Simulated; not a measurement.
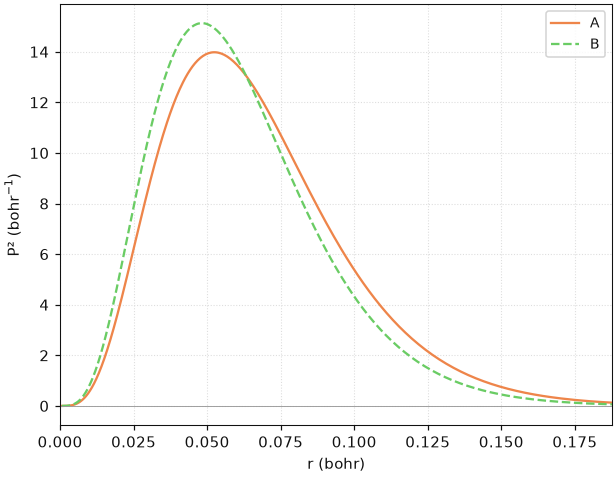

Two nuclei with the same 23 electrons, [Ar] 3d5 (3d3/2: 4, 3d5/2: 1), were computed: Po⁶¹⁺; Pt⁵⁵⁺. All numbers are computed, not measured: Dirac Kohn-Sham, BLYP, spin-unpolarised, spherical densities, point nucleus (the in-house radial solver).

The plot shows P² of the 2p3/2 orbital in both runs (large components where relativistic).

**Which curve belongs to which run?**

A is Pt⁵⁵⁺ (⟨r⟩ = 0.0670 bohr, eigenvalue −15.00 keV); B is Po⁶¹⁺ (⟨r⟩ = 0.0617 bohr, eigenvalue −17.88 keV). The larger nuclear charge pulls the orbital in.

Timing: two timed runs behind this needed 0.08 s of wall time each, on one thread (processor not recorded).
